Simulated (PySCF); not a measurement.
Input file:

```
mol = gto.M(atom='''
La    -0.00000    -0.00000    -0.00000
O     -0.00000    -0.00000     2.32149
C     -0.00000    -0.00000     3.57425
H      0.68431     0.67574     4.12865
H     -0.68431    -0.67574     4.12865
O      0.00000     0.00000    -2.32149
C      0.00000     0.00000    -3.57425
H      0.68431    -0.67574    -4.12865
H     -0.68431     0.67574    -4.12865''',
    basis={'La': 'lcecp-1-SVP', 'O': 'def2-SVP', 'C': 'def2-SVP', 'H': 'def2-SVP'},
    ecp={'La': 'lcecp-1-SVP'},
    charge=3, spin=0)
mf = dft.RKS(mol, xc='B3LYP')
mf.grids.atom_grid = (75, 302)  # f atoms: at least (60, 302), unpruned
mf = mf.density_fit()  # La AutoAux, O def2-universal-JKFIT, C def2-universal-JKFIT, H def2-universal-JKFIT
mf.conv_tol = 1e-09; mf.max_cycle = 55
mf.kernel(dm0)
```

Command:

```sh
OMP_NUM_THREADS=2 python run.py
```

Core potentials replace the inner electrons of La.

All numbers below come from RKS B3LYP, La lcecp-1-SVP with ECP46, O def2-SVP, C def2-SVP, H def2-SVP; non-relativistic Hamiltonian with scalar-relativistic core potentials where named; density fitting (PySCF).

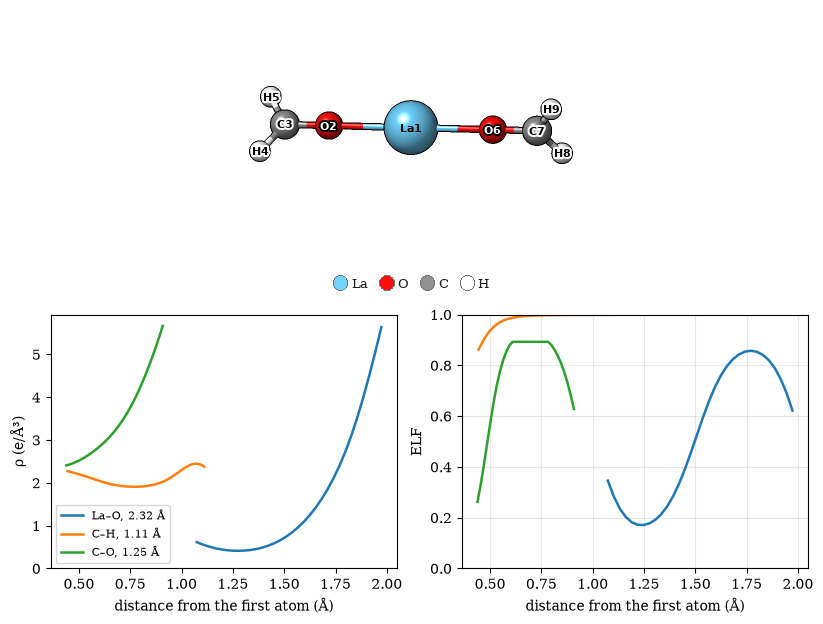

C2H4LaO2 (charge +3). Electron density and ELF along straight lines between neighbouring atoms. The curves leave out the atomic cores. The structure is drawn too.

What can be read from the curves?

La–O (2.32 Å): ρ is about 0.48 e/Å³ halfway, with its minimum of 0.41 e/Å³ about 1.3 Å from La; the ELF is about 0.20 at the midpoint: a closed-shell, largely ionic contact.
C–H (1.11 Å): ρ is about 2.1 e/Å³ halfway; the ELF is about 1 at the midpoint; a covalent bond by its length.
C–O (1.25 Å): the density is about 3 e/Å³ at the midpoint; the ELF peaks at about 0.90 between the atoms (a polar covalent bond).

Run time: the PySCF run behind this (9 atoms in its input) needed 16 s of wall time on 2 threads of Arm Neoverse V1. The host was shared with other jobs, which can slow a run.
